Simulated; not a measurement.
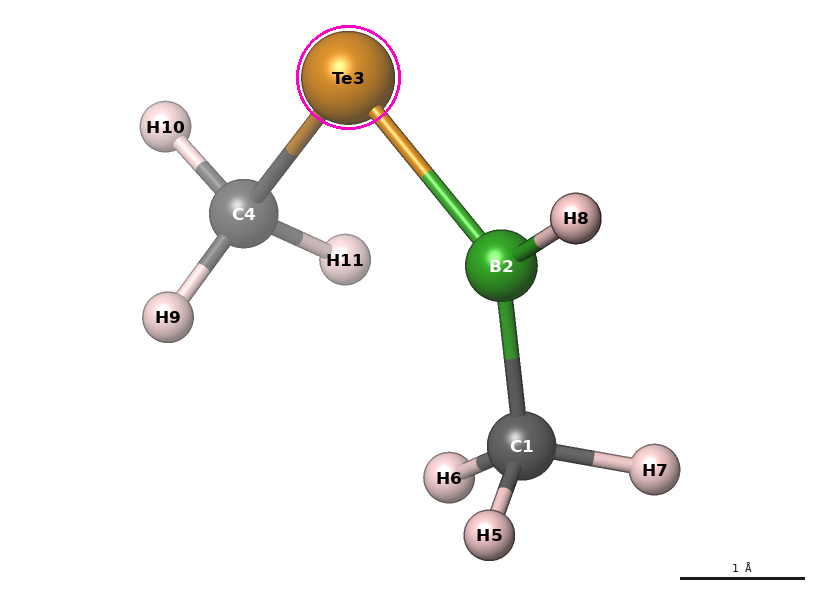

Orthographic view. Depth is shown by fading: the farther an atom, the more it takes the colour of the background. The computed structure is the end point of a PBE-D4/def2-SVP optimisation. No frequency run is at hand to confirm it as a minimum.

Which atoms are bonded to the circled atom?

The circled atom is Te3; it is bonded to B2, C4.

Of C1 and H5, which is nearer the viewer?

H5; the bond to C1 points away from the viewer, so it looks shorter than its 1.11 Å.

What is the shortest path along bonds from the circled atom to H6?

Te3–B2–C1–H6, 3 bonds; through space the two are 3.40 Å apart.

Which atom is nearest the viewer?

H8, 2.2 Å in front of the mean position.

Cost: the calculation behind this (11 atoms in its input) took 29 s on 4 threads of Arm Neoverse V1. The host was shared, and the program was a development build.
